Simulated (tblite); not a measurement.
**Nudged elastic band, with input and output: Si₂PH₄F₃**

- system: Si₂PH₄F₃, SMILES F[Si](F)(F)[SiH2]P
- method: GFN2-xTB climbing-image nudged elastic band, gas phase (tblite 0.8.0)

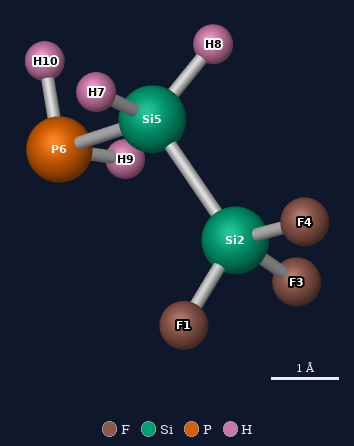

*The structure (ball-and-stick view, seen at a tilt; atoms are numbered from 1 in the order of the input).*

Bond lengths as drawn: F–Si 1.59 Å, H–P 1.38 to 1.39 Å, H–Si 1.47 Å, P–Si 2.24 Å and Si–Si 2.28 Å.

## Input
```
{"job": {"xc": "GFN2-xTB", "basis": "xTB", "kind": "neb"}, "charge": 0, "multiplicity": 1}
F     -2.135111     0.880680     1.446600
Si    -1.644689     0.227222     0.083508
F     -1.905340     1.398230    -0.962060
F     -2.825029    -0.785443    -0.245443
Si     0.425191    -0.732300     0.055556
P      2.035651     0.769233     0.465388
H      0.526565    -1.738798     1.122108
H      0.592166    -1.452307    -1.219267
H      1.884974     1.459255    -0.729114
H      3.054504    -0.021116    -0.039803
```

The first line tells a small driver script what to run in tblite; the rest is the geometry in Å.

Command:
```bash
OMP_NUM_THREADS=1 python <driver script> task.json out
```

## The program's output
```
image   E - E0 / eV
  0       0.0000
  1       0.0892
  2       1.0582
  3       0.0404
  4       0.0267
  5       0.0083
  6       0.0030
```

## Summary

| quantity | value |
| --- | --- |
| outcome | converged |
| forward barrier | 1.058 eV |
| hardware | 1 CPU thread, shared host |
| wall time | 3.8 s |
| peak memory | 0.19 GiB |

Hardware: one thread of Arm Neoverse V1. The machine was shared with other jobs.
